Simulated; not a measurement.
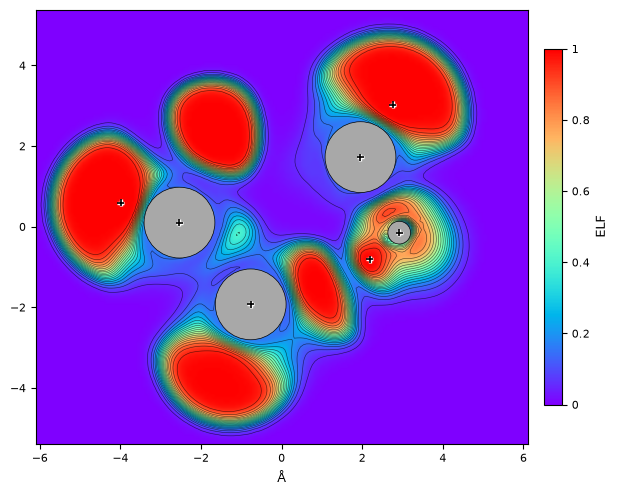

The ELF on a plane through atoms (crosses mark nuclei in the plane; grey discs cover the cores).

Level of theory: RKS PBE0-D4/def2-TZVP.

Candidates:
A. H$_{12}$O$_{4}$Zn$_{4}$···H$_{2}$
B. Ge$_{14}$H$_{20}$
C. C$_{6}$H$_{14}$N$_{4}$O$_{2}$W

**Which candidate gave the map?**

Candidate A: H$_{12}$O$_{4}$Zn$_{4}$···H$_{2}$ on the plane of atoms Zn6, O8 and H21, which holds Zn, O and H.

Timing: 3 timed runs behind this (PBE0-D4/def2-TZVP single point) took 8.5 to 15 s of wall time each, on one NVIDIA H100 GPU, with 2 to 4 threads of AMD EPYC 7R13. Shared hosts and GPUs; development build.
